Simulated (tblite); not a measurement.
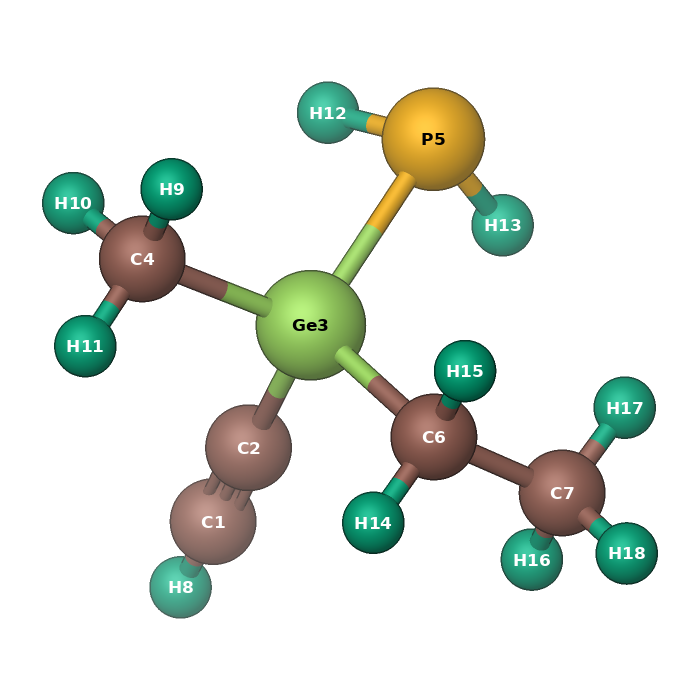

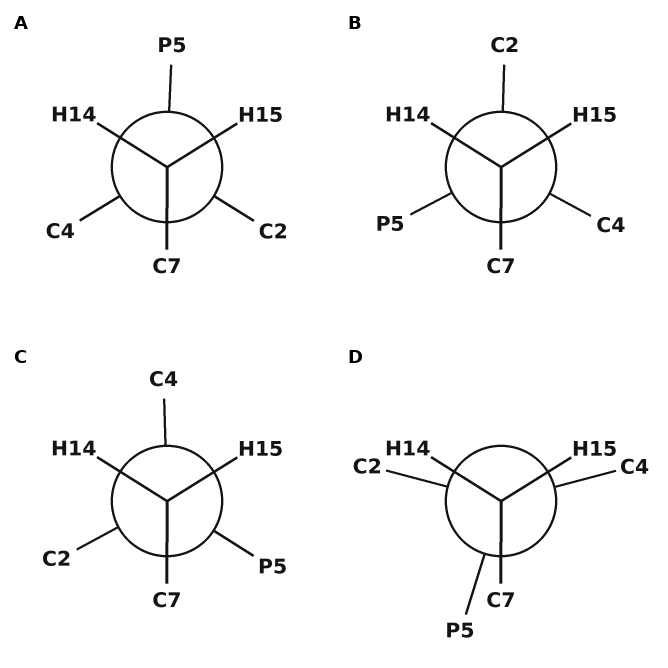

Depth is shown by fading: the farther an atom, the more it takes the colour of the background. Bonds that would overlap in a projection are set slightly apart. The computed structure is the end point of a GFN2-xTB optimisation. A GFN2-xTB frequency run at this geometry shows a minimum.

Which Newman projection shows the view along C6–Ge3, with C6 in front?

Answer. C. The torsion angle C7–C6–Ge3–P5 is −58°, synclinal (gauche).

Run time: the GFN2-xTB harmonic vibrations run behind this (18 atoms in its input) took 0.75 s of wall time on one thread of Arm Neoverse V1, with a peak memory of 0.18 GiB. The host was shared, so the time is rough.
